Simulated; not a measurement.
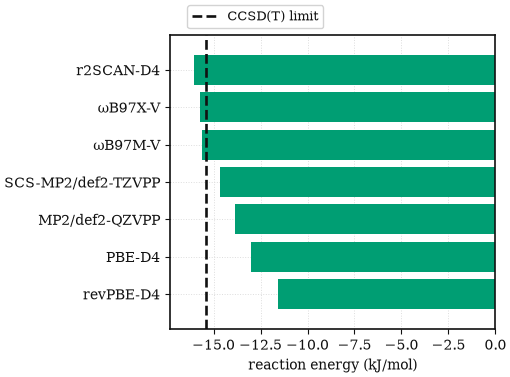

Electronic reaction energy of GeHF ([F][GeH]) [singlet] + C₄H₉ClGeO (CC(C)(C)[O][Ge][Cl]) [singlet] → C₄H₉FGeO (CC(C)(C)[O][Ge][F]) [singlet] + GeHCl ([Cl][GeH]) [singlet] (SMILES in brackets) at several levels (functionals in def2-TZVPP unless a basis is named), isolated molecules at PBE0-D4 triple-zeta geometries, minima by their frequencies, no zero-point or thermal terms. The line is frozen-core CCSD(T) at the basis limit (MP2 extrapolated from triple and quadruple zeta, plus CCSD(T) less MP2 in a smaller set). The distance of SCS-MP2/def2-TZVPP and MP2/def2-QZVPP to the limit includes basis error.

Question: What range do the values span, the line included?

Answer: From −16.0 kJ/mol (r2SCAN-D4) to −11.6 kJ/mol (revPBE-D4).

Question: Give the values.

Answer:
```csv
level,kJ/mol,less CCSD(T) limit
r2SCAN-D4,−16.0,−0.6
ωB97X-V,−15.7,−0.3
ωB97M-V,−15.6,−0.2
SCS-MP2/def2-TZVPP,−14.6,0.8
MP2/def2-QZVPP,−13.8,1.6
PBE-D4,−13.0,2.4
revPBE-D4,−11.6,3.8
CCSD(T) limit,−15.4,0.0
```

Note: no scalar relativity up to krypton; outer-core shells are correlated without core-valence functions, which makes the correlated values less sure; one conformer of each flexible molecule.
